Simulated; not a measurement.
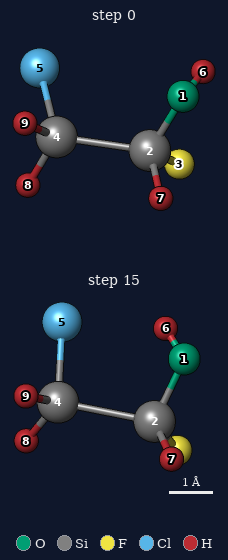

The structure of Si2H4OClF (coarse preliminary run) before (top) and after (bottom) a relaxation, at one scale.

A ball-and-stick model, seen at a tilt.

The start comes from a force field.

All numbers below come from RKS PBE-D4/def2-SVP.

The input:
```yaml
crystal:
  periodic: [false, false, false]
  atoms:
    - {symbol: O, position_ang: [1.182900, 1.638700, -0.064800]}
    - {symbol: Si, position_ang: [0.875200, 0.075800, -0.429200]}
    - {symbol: F, position_ang: [0.657200, 0.009400, -2.034000]}
    - {symbol: Si, position_ang: [-0.899000, -0.781300, 0.662500]}
    - {symbol: Cl, position_ang: [-2.656200, 0.303400, 0.244100]}
    - {symbol: H, position_ang: [0.818700, 2.314500, -0.759800]}
    - {symbol: H, position_ang: [2.129000, -0.679000, -0.063200]}
    - {symbol: H, position_ang: [-1.224100, -2.174800, 0.239300]}
    - {symbol: H, position_ang: [-0.795000, -0.752900, 2.188000]}
basis:
  gaussian: {orbitals: def2-SVP}
hamiltonian: {xc: pbe, dispersion: d4}
relax: {f_tol: 0.03, max_steps: 200}
```

Q: What changed between the two?

A: After 14 accepted moves (15 points after the start) the energy has fallen by 35.4 kJ/mol. Largest force component: 2.8 eV/Å at the start, 0.016 eV/Å at the end. The line search rejected the trial step at point 8 of the run, counted from 0. H6 moves most after the best rigid fit: 0.92 Å. By element the largest moves are H 0.92 Å, Cl 0.69 Å, F 0.51 Å, O 0.32 Å, Si 0.19 Å. Some distances before and after: Si2–Si4 2.253 → 2.358 Å, O1–H6 1.036 → 0.979 Å, O1–Si2 1.634 → 1.666 Å, Si4–H9 1.529 → 1.504 Å. Bond angles that change, for instance: Si2–Si4–Cl5 111.4° → 100.7°, O1–Si2–Si4 113.8° → 105.1°, Si4–Si2–H7 110.3° → 118.4°. Among other motions, groups turn about O1–Si2 by about 60°, Si2–Si4 by about 25°. The run took about 50 core-seconds on a shared host.
